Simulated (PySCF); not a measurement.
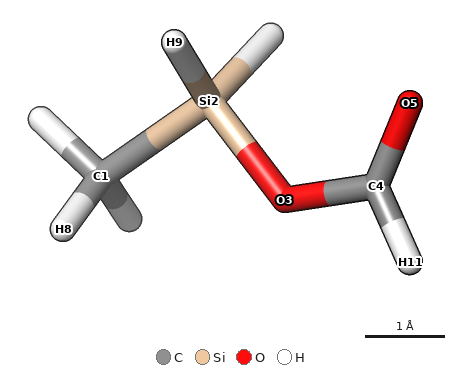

Starting structure of C2H6O2Si. The picture is a stick view, seen at a tilt.

The start comes from GFN2-xTB. Its atoms were then displaced at random by about 0.01 Å.

The calculation used PBE0-D3(BJ)/def2-SVP geometry optimisation, gas phase in PySCF 2.14.0, density-fitted response routines.

```xyz
11

C    -1.7310   -0.6512   -0.1277
Si   -0.3181    0.5951   -0.0997
O     0.9713   -0.4313    0.1415
C     2.2586   -0.0053    0.2393
O     2.5781    1.1227    0.1518
H    -2.6957   -0.0921   -0.2452
H    -1.6554   -1.3246   -0.9606
H    -1.7886   -1.2048    0.7773
H    -0.3757    1.5332    1.0475
H    -0.1160    1.2870   -1.3594
H     2.9106   -0.8545    0.4196
```

Where does the relaxation end?

H11 moves most after the best rigid fit: 0.13 Å. Largest moves by element: H 0.13 Å, O 0.12 Å, Si 0.07 Å, C 0.06 Å. Among the contacts that change: Si2–O3 1.666 → 1.728 Å, C1–H8 1.063 → 1.100 Å, Si2–H10 1.451 → 1.488 Å, O3–C4 1.359 → 1.327 Å. Bond angles that change, for instance: Si2–O3–C4 123.4° → 119.1°, C1–Si2–O3 100.1° → 104.2°, O5–C4–H11 126.8° → 124.1°. After 6 geometry steps the energy has fallen by 4.47 kcal/mol.

Step by step:

```tsv
step	E − E(0), kcal/mol
0	0.00
1	-4.07
2	-3.87
3	-4.42
4	-4.46
5	-4.45
6	-4.47
```

Final geometry:

```xyz
11

C    -1.7715   -0.6096   -0.1362
Si   -0.3024    0.5316   -0.0856
O     1.0432   -0.5220    0.1665
C     2.2624   -0.0032    0.2443
O     2.5131    1.1665    0.1560
H    -2.6997   -0.0296   -0.2588
H    -1.6941   -1.3151   -0.9770
H    -1.8498   -1.1883    0.7964
H    -0.3788    1.4878    1.0523
H    -0.1104    1.2503   -1.3746
H     3.0261   -0.7942    0.4013
```

After the run, drawn alike:

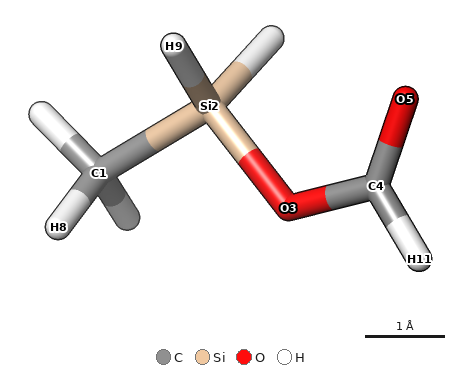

Cost: the PBE0-D3(BJ)/def2-SVP geometry optimisation behind this (11 atoms in its input) took 43 s on one thread of Arm Neoverse N1, with a peak memory of 0.42 GiB. The host was shared, so the time is rough.
